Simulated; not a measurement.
**Lead, bcc: HSE06 after PBE**

Aim: see what exact exchange does to the levels, and what it costs. Spin polarisation is left out. The cell comes from an earlier PBE relaxation. Exact exchange is dear, so the k-mesh is coarse, and PBE is run on the same mesh for comparison.

Computed with the unnamed code (DFT, plane waves (420 eV) with PBE-made PAW files, scalar-relativistic; functionals as named at each step, unless a step says otherwise).

## 1. The structure to begin with

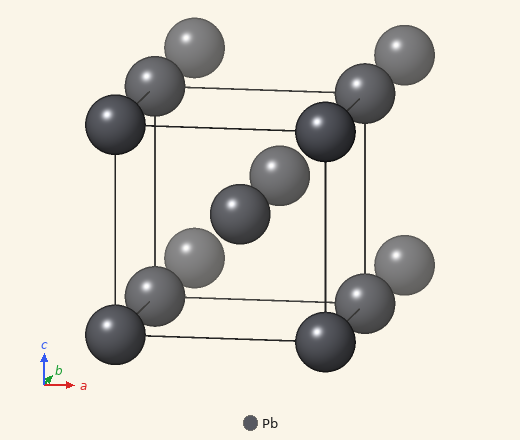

Start, viewed slightly off an axis; lead dark grey. 1×2×1 conventional cells are drawn; the run uses a primitive one. Any atoms on the faces are drawn again on the opposite ones.

Coordinates:

```xyz
1
Lattice="-1.9978 1.9978 1.9978 1.9978 -1.9978 1.9978 1.9978 1.9978 -1.9978" Properties=species:S:1:pos:R:3 pbc="T T T"
Pb    0.0000    0.0000    0.0000
```

## 2. PBE, coarse mesh

The run with PBE.

The input, input.yaml:

```yaml
crystal:
  lattice:
    - [-1.9978397248, 1.9978397248, 1.9978397248]
    - [1.9978397248, -1.9978397248, 1.9978397248]
    - [1.9978397248, 1.9978397248, -1.9978397248]
  atoms:
    - { symbol: Pb, position: [0.0, 0.0, 0.0] }
hamiltonian:
  xc: pbe
  pseudopotentials:
    kind: paw
    paw:
      Pb: "pseudopotentials/Pb.paw"
basis:
  ecutwfc: 420
  fft_grid_basis: typed
kpoints:
  mp_grid: { grid: [6, 6, 6], shift: [0, 0, 0] }
magnetization:
  spin_polarized: false
scf:
  occupations: { method: fermi_dirac, width: 0.1 }
```

The run is started by

```console
$ dft run input.yaml --threads 4 --pin off --max-ram 8192MiB --backend cpu --events-out ev --progress --plain --runs-dir out
```

What it wrote:

```text
Warning: RAYON_NUM_THREADS=4 ignored (pool sized by the plan → 4); use --threads N
Engine: dft, aarch64-unknown-linux-gnu
Pseudopotentials: kind: paw
Pseudopotential: Pb, paw, valence charge 14, recommended cutoff 420 eV (normal), <dir>
Functional definition: PBE
  parameter kappa = 0.804
  parameter beta = 0.06672455060314922
  exchange = pbe_x(kappa = kappa, mu = beta*pi^2/3)
  correlation = pbe_c(beta = beta)
Crystal: 1 atoms, lattice volume = 31.896 Å³
Basis set: ecut = 420 eV, 627 PW (Γ)
Bands: 11, of which v1, the nominal top of the filled ones, is band 7 counted from 1 (6 counted from 0)
Symmetry: 48 space group operations
Space group: Im-3m (ITA 229), of the structure as read, at distance tolerance 3.2e-5 Å
k-points: 16 of 216
Non-local potential: Pb, projectors of the file, l = 0: 2, l = 1: 2, l = 2: 2, l = 3: 2
PAW form: soft (Blöchl's): semilocal exchange-correlation on the pseudo side does not see the compensation charge
PAW one-centre angular grid: Pb, 590 points (default); XC on 64 Gauss nodes
Initial density: superposition of atomic densities (neutral atoms: chi_scale 0, normalization atom), corrected by the library's trained network
Initial wavefunctions: pseudopotential atomic-orbital guess
Functional: x = pbe(κ = 0.804, μ = 0.2195149727645171), c = pbe(β = 0.06672455060314922)
SCF iter   1: F=—  HF=-11906.387062 eV  |F-HF|=—  |Δ(HF+E_count)|=         —  Δρ=4.22e-4  dr2=2.42e-5  ethr=1.77e-3  ⟨swp⟩=5.6  Hψ=1128  notcnv=0
preconditioner: auto → none  [insulator: Δε(μ)=0.518 eV  Ē_g=19.897 eV  σ=0.100 eV  W_gap=0.82  n_scr=12 (ndim 8)  ℏωp=24.6 eV  f_vac=0.000  D(μ)=0.32/eV (n_scr^D=0)  ε∞_Penn≈2.5]
SCF iter   2: F=—  HF=-11906.386645 eV  |F-HF|=—  |Δ(HF+E_count)|=   4.17e-4  Δρ=2.33e-4  dr2=1.49e-5  ethr=1.73e-7  ⟨swp⟩=3.1  Hψ=503  notcnv=0
SCF iter   3: F=—  HF=-11906.386654 eV  |F-HF|=—  |Δ(HF+E_count)|=   9.01e-6  Δρ=1.07e-4  dr2=1.86e-6  ethr=1.06e-7  ⟨swp⟩=2.0  Hψ=285  notcnv=0
SCF iter   4: F=—  HF=-11906.386656 eV  |F-HF|=—  |Δ(HF+E_count)|=   2.56e-6  Δρ=4.62e-5  dr2=9.23e-7  ethr=1.33e-8  ⟨swp⟩=2.0  Hψ=206  notcnv=0
iter 5 did not close the SCF: its close was put off for the readings that it lacked (scf_convergence_deferred on its scf_iter line)
SCF iter   5: F=-11906.386656 eV  HF=-11906.386656 eV  |F-HF|=8.64e-8  |Δ(HF+E_count)|=   5.26e-7  Δρ=1.20e-5  dr2=6.92e-8  ethr=6.59e-9  ⟨swp⟩=2.3  Hψ=290  notcnv=0
SCF iter   6: F=-11906.386656 eV  HF=-11906.386656 eV  |F-HF|=4.37e-11  |Δ(HF+E_count)|=   4.35e-8  Δρ=4.52e-7  dr2=7.28e-11  ethr=4.94e-10  ⟨swp⟩=1.0  Hψ=526  notcnv=0
SCF 1 converged in 6 iterations: F = -11906.386656 eV  dr2 = 7.28e-11
SCF converged after 6 iterations
Free energy (F): -11906.386656 eV
Harris-Foulkes:  -11906.386656 eV  (|F-HF|=4.37e-11)
Internal energy: -11906.374158 eV  (E = F + TS)
E sigma→0 (E₀):  -11906.380407 eV
Entropy (-TS):   -0.012498 eV (-12.498 meV/atom)
Fermi energy:    10.210017 eV
--- Per-component energies (eV) ---
  E_band       = -46.715995
  E_kinetic    = 288.335000
  E_local      = -1048.145517  (includes V_loc(G=0)·N_el)
  E_nonlocal   = 349.596441
  E_hartree    = 415.236241
  E_xc         = -220.434913
  E_vxc        = -132.046192  (∫ρ·V_xc dr)
  E_paw        = -10405.683228  (= ΣΔE_a)
  E_vpaw       = -334.928575  (= ΣTr[D̂ρ^β])
  E_aug_tail   = 0.000046  (compensation charges beyond the density's cutoff)
  E_ewald      = -1285.278229
  E_smearing   = -0.012498  (= −TS)
  E_closure    = -0.000000  (closes the sum)
  Σ components = -11906.386656   (vs F -11906.386656, Δ=0.00e0)
```

It took 0.24 s on 4 threads of Arm Neoverse V1, shared host; peak memory 0.25 GiB.

## 3. HSE06, coarse mesh

The run with HSE06.

Edit input.yaml of step 2 so:

```diff
@@ -8,3 +8,3 @@
 hamiltonian:
-  xc: pbe
+  xc: hse06
   pseudopotentials:
```

The run is started by

```console
$ dft run input.yaml --threads 4 --pin off --max-ram 8192MiB --backend cpu --events-out ev --progress --plain --runs-dir out
```

What it wrote:

```text
Warning: RAYON_NUM_THREADS=4 ignored (pool sized by the plan → 4); use --threads N
[... 3 set-up lines as earlier in the session ...]
Functional definition: HSE06
  parameter a = 0.25
  parameter omega = 0.11/bohr
  exchange = pbe_x - a*pbe_x_sr(omega) + a*exact_x_sr(omega)
  correlation = pbe_c
Crystal: 1 atoms, lattice volume = 31.896 Å³
Basis set: ecut = 420 eV, 627 PW (Γ)
Bands: 11, of which v1, the nominal top of the filled ones, is band 7 counted from 1 (6 counted from 0)
[... 2 set-up lines as earlier in the session ...]
k-points: 16 of 216
[... 2 set-up lines as earlier in the session ...]
PAW frozen core: Pb, regenerated for the run's functional, and the local potential with it (the file was generated under x = pbe(κ = 0.804, μ = 0.2195149727645171), c = pbe(β = 0.06672455060314922))
[... 3 set-up lines as earlier in the session ...]
Functional: x = pbe(κ = 0.804, μ = 0.2195149727645171), c = pbe(β = 0.06672455060314922), warm-up for x = pbe(κ = 0.804, μ = 0.2195149727645171) + 0.25 (exact − pbe) at short range (hse, ω = 0.20786987370883472 Å⁻¹), c = pbe(β = 0.06672455060314922); HSE06 as pw.x's `hse` composes it (authors' and Libxc's form: `xc: wpbeh`)
SCF iter   1: F=—  HF=-11906.386881 eV  |F-HF|=—  |Δ(HF+E_count)|=         —  Δρ=9.31e-4  dr2=1.20e-4  ethr=1.77e-3  ⟨swp⟩=11.1  Hψ=859  notcnv=0
preconditioner: auto → none  [insulator: Δε(μ)=0.519 eV  Ē_g=19.920 eV  σ=0.100 eV  W_gap=0.82  n_scr=12 (ndim 8)  ℏωp=24.6 eV  f_vac=0.000  D(μ)=0.32/eV (n_scr^D=0)]
SCF iter   2: F=—  HF=-11906.387061 eV  |F-HF|=—  |Δ(HF+E_count)|=   1.80e-4  Δρ=3.76e-4  dr2=1.81e-5  ethr=8.56e-7  ⟨swp⟩=4.7  Hψ=525  notcnv=0  defer=5
iter 3 solved again at ethr=2.44e-9 eV; its pass at ethr=1.29e-7 eV (dr2=3.42e-7 eV) is discarded
SCF iter   3: F=—  HF=-11906.387074 eV  |F-HF|=—  |Δ(HF+E_count)|=   1.30e-5  Δρ=5.40e-5  dr2=3.45e-7  ethr=2.44e-9  ⟨swp⟩=3.8  Hψ=708  notcnv=0  defer=1
SCF iter   4: F=—  HF=-11906.387075 eV  |F-HF|=—  |Δ(HF+E_count)|=   9.14e-7  Δρ=9.08e-6  dr2=1.08e-8  ethr=2.44e-9  ⟨swp⟩=3.4  Hψ=337  notcnv=0  defer=1
SCF iter   5: F=-11906.387075 eV  HF=-11906.387075 eV  |F-HF|=4.91e-11  |Δ(HF+E_count)|=   3.81e-8  Δρ=6.48e-7  dr2=7.56e-11  ethr=7.69e-11  ⟨swp⟩=3.9  Hψ=436  notcnv=0
SCF 1 converged in 5 iterations: F = -11906.387075 eV  dr2 = 7.56e-11
Initial density: handed on by an earlier stage of this run
Initial wavefunctions: those handed on with the density
Functional: x = pbe(κ = 0.804, μ = 0.2195149727645171) + 0.25 (exact − pbe) at short range (hse, ω = 0.20786987370883472 Å⁻¹), c = pbe(β = 0.06672455060314922); HSE06 as pw.x's `hse` composes it (authors' and Libxc's form: `xc: wpbeh`)
Exchange kernel: α = 0.2500, screened, ω = 0.2079 Å⁻¹, Wigner–Seitz truncation, v(0) = 1045.4728 eV·Å³, q-mesh 6×6×6, nearest image of the exchange supercell L = 20.76 Å, pair-density grid 15×15×15, without the augmentation charges, whose exchange is taken in its separable form by FFT convolution over the k-point mesh (sized by the pseudopotential files, 20×20×20 at the most), smooth part of the exact exchange by density-matrix convolution
Frozen-core exchange: fock
iter 1 solved again at ethr=5.99e-5 eV; its pass at ethr=1.00e-1 eV (dr2=8.38e-3 eV) is discarded
SCF iter   1: F=—  HF=-11910.009425 eV  |F-HF|=—  |Δ(HF+E_count)|=         —  Δρ=6.55e-3  dr2=8.77e-3  ethr=5.99e-5  ⟨swp⟩=5.0  Hψ=948  notcnv=0
preconditioner: auto → none  [insulator: Δε(μ)=0.601 eV  Ē_g=22.018 eV  σ=0.100 eV  W_gap=0.84  n_scr=12 (ndim 8)  ℏωp=24.6 eV  f_vac=0.000  D(μ)=0.28/eV (n_scr^D=0)]
SCF iter   2: F=—  HF=-11910.007007 eV  |F-HF|=—  |Δ(HF+E_count)|=   2.42e-3  Δρ=1.85e-3  dr2=7.00e-4  ethr=5.69e-5  ⟨swp⟩=2.9  Hψ=325  notcnv=0
SCF iter   3: F=—  HF=-11910.008794 eV  |F-HF|=—  |Δ(HF+E_count)|=   1.79e-3  Δρ=1.05e-3  dr2=1.86e-4  ethr=4.07e-6  ⟨swp⟩=4.0  Hψ=383  notcnv=0
SCF iter   4: F=—  HF=-11910.008774 eV  |F-HF|=—  |Δ(HF+E_count)|=   2.04e-5  Δρ=2.49e-4  dr2=1.71e-5  ethr=1.28e-6  ⟨swp⟩=2.0  Hψ=293  notcnv=0
SCF iter   5: F=—  HF=-11910.008773 eV  |F-HF|=—  |Δ(HF+E_count)|=   3.14e-7  Δρ=6.64e-6  dr2=2.27e-6  ethr=7.75e-8  ⟨swp⟩=3.5  Hψ=405  notcnv=0  defer=3
SCF iter   6: F=-11910.008796 eV  HF=-11910.008796 eV  |F-HF|=1.06e-7  |Δ(HF+E_count)|=   2.26e-5  Δρ=5.04e-5  dr2=5.10e-7  ethr=6.28e-11  ⟨swp⟩=5.9  Hψ=795  notcnv=0  defer=10
SCF 2 stopped early in 6 iterations: F = -11910.008796 eV  dr2 = 5.10e-7
hybrid outer 1: dexx = +1.934e-3 eV, tail = 5.63e-6 eV
Exchange kernel: α = 0.2500, screened, ω = 0.2079 Å⁻¹, Wigner–Seitz truncation, v(0) = 1045.4728 eV·Å³, q-mesh 6×6×6, nearest image of the exchange supercell L = 20.76 Å, pair-density grid 15×15×15, without the augmentation charges, whose exchange is taken in its separable form by FFT convolution over the k-point mesh (sized by the pseudopotential files, 20×20×20 at the most), smooth part of the exact exchange by density-matrix convolution
Frozen-core exchange: fock
SCF iter   1: F=—  HF=-11910.008740 eV  |F-HF|=—  |Δ(HF+E_count)|=         —  Δρ=2.04e-5  dr2=1.75e-7  ethr=2.01e-7  ⟨swp⟩=4.2  Hψ=397  notcnv=0
preconditioner: auto → none  [insulator: Δε(μ)=0.593 eV  Ē_g=21.946 eV  σ=0.100 eV  W_gap=0.83  n_scr=12 (ndim 8)  ℏωp=24.6 eV  f_vac=0.000  D(μ)=0.28/eV (n_scr^D=0)]
iter 2 solved again at ethr=5.33e-11 eV; its pass at ethr=9.59e-10 eV (dr2=7.46e-9 eV) is discarded
SCF iter   2: F=-11910.008740 eV  HF=-11910.008740 eV  |F-HF|=1.77e-9  |Δ(HF+E_count)|=   1.08e-7  Δρ=7.07e-6  dr2=1.17e-8  ethr=5.33e-11  ⟨swp⟩=2.6  Hψ=798  notcnv=0  defer=2
SCF 3 converged in 2 iterations: F = -11910.008740 eV  dr2 = 1.17e-8
hybrid outer 2: dexx = +2.934e-8 eV, tail = 2.71e-8 eV, Δε = 2.82e-3 eV (about 2.61e-4 eV left of the loop's levels)
hybrid SCF converged: 2 outer / 8 inner (+5 warm-up), last move |dexx| = 2.93e-8 eV, tail = 2.71e-8 eV
Stability not checked: this state was not tested for a lower state beside it, because the functional holds exact exchange (a hybrid, or Hartree-Fock), whose exchange loop this test does not read (fock_operator; see scf.lower_state_search)
Free energy (F): -11910.008740 eV
Frozen-core exchange: fock
Harris-Foulkes:  -11910.008740 eV  (|F-HF|=1.77e-9)
Internal energy: -11909.998266 eV  (E = F + TS)
E sigma→0 (E₀):  -11910.003503 eV
Entropy (-TS):   -0.010474 eV (-10.474 meV/atom)
Fermi energy:    10.120478 eV
--- Per-component energies (eV) ---
  E_band       = -69.518447
  E_kinetic    = 287.727784
  E_local      = -1048.286265  (includes V_loc(G=0)·N_el)
  E_nonlocal   = 349.571558
  E_hartree    = 417.007306
  E_xc         = -175.238440
  E_vxc        = -105.258971  (∫ρ·V_xc dr)
  E_exx        = -31.173750  (= α·E_x^exact, valence–valence)
  E_paw        = -10424.659189  (= ΣΔE_a)
  E_vpaw       = -324.937420  (= ΣTr[D̂ρ^β])
  E_aug_tail   = 0.000047  (compensation charges beyond the density's cutoff)
  E_ewald      = -1285.278229
  E_core_change = 0.330912  (= ΣΔE_core)
  E_smearing   = -0.010474  (= −TS)
  E_closure    = -0.000000  (closes the sum)
  Σ components = -11910.008740   (vs F -11910.008740, Δ=0.00e0)
--- Band table (eV; the first three rows and the last of 16) ---
  k-point 0: bands = ["-8.9119", "-8.9119", "-8.9119", "-8.6942", "-8.6942", "-2.5728", "18.1244", "18.1244", "18.1244", "21.8513"]
  k-point 1: bands = ["-8.9311", "-8.8916", "-8.8274", "-8.7133", "-8.6965", "-1.9709", "13.9947", "16.5994", "17.4154", "19.7858"]
  k-point 2: bands = ["-8.9694", "-8.8895", "-8.7213", "-8.7009", "-8.6531", "-0.2183", "8.7949", "14.6469", "16.1930", "18.3847"]
  k-point 15: bands = ["-8.9589", "-8.9589", "-8.5953", "-8.5953", "-8.5953", "4.4316", "9.8216", "9.8216", "9.8216", "14.9379"]
  guard bands above this table: 1 of the run's 11 bands, where the rule asks 2: the bands that hold charge and the lowest empty level above them stay in the table. The solve was not asked for them (output.publish_guard_bands: true or output.eigenvalues: true publishes all)
```

It took 3.8 s on 4 threads of Arm Neoverse V1, shared host; peak memory 0.82 GiB.

## 4. The functionals compared

```tsv
functional	gap on the mesh	Fermi energy (eV)	SCF cycles	exchange loops	CPU time
PBE	none (levels filled in part)	10.210	6	-	0.54 s
HSE06	none (levels filled in part)	10.120	13	2	10 s
```

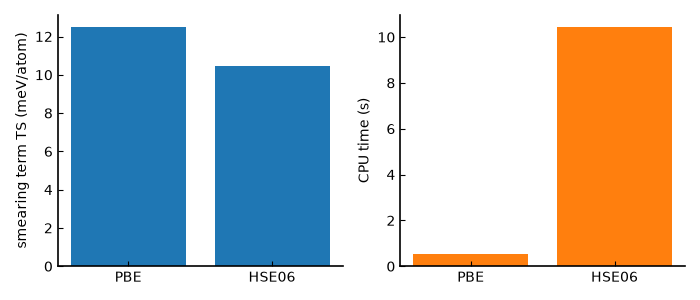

Smearing term and CPU time by functional.

## 5. What came out

```
                         quantity                         value
                         PBE: gap  none (levels filled in part)
                       HSE06: gap  none (levels filled in part)
HSE06: SCF cycles, exchange loops                         13, 2
 HSE06: CPU time over that of PBE                            19
           HSE06: relative to fcc                  +28 meV/atom
```

**Reading.** Neither PBE nor HSE06 shows a clean gap on this mesh. HSE06 cost 19 times the CPU time of PBE. The exchange operator of HSE06 was renewed in 2 outer loops. The dense-mesh value adds +7.8 meV/atom, the change that PBE shows between the coarse mesh and its own dense run (not shown). Under HSE06 it lies 28 meV/atom above fcc (computed apart in the same way); on such meshes a few tens of meV are uncertain for metals. The total energies in the logs cannot be compared from one functional to another.
